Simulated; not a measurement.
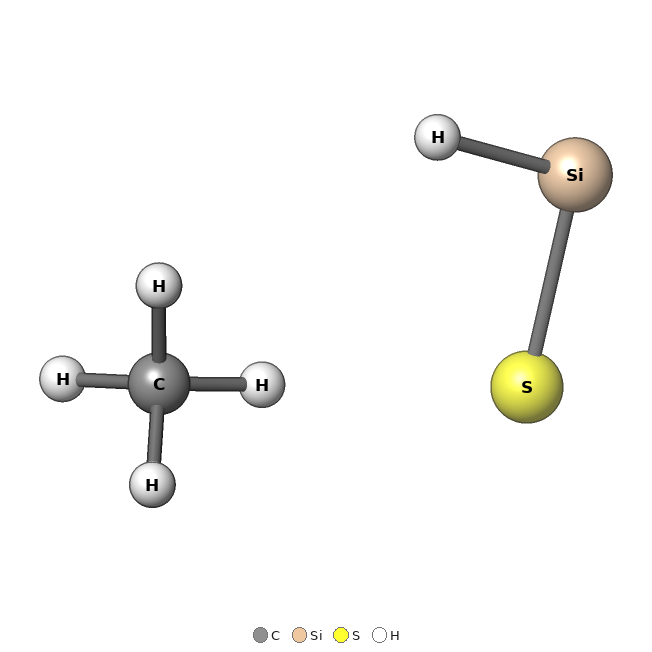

State: charge −1, singlet. The geometry was computed by an optimisation with PBE0-D4/def2-TZVPD. No frequency run is at hand to confirm it as a minimum. Level of theory: RKS r2SCAN-D4/def2-TZVPPD.

Computed properties:

The species is CH₅SSi⁻.
- dispersion correction: −3.8 kJ/mol

The r2SCAN-D4/def2-TZVPPD run behind this (8 atoms in its input) took 4.9 s of wall time on 2 threads of Arm Neoverse V2. The host was shared, so the time is rough. The program was a development build.
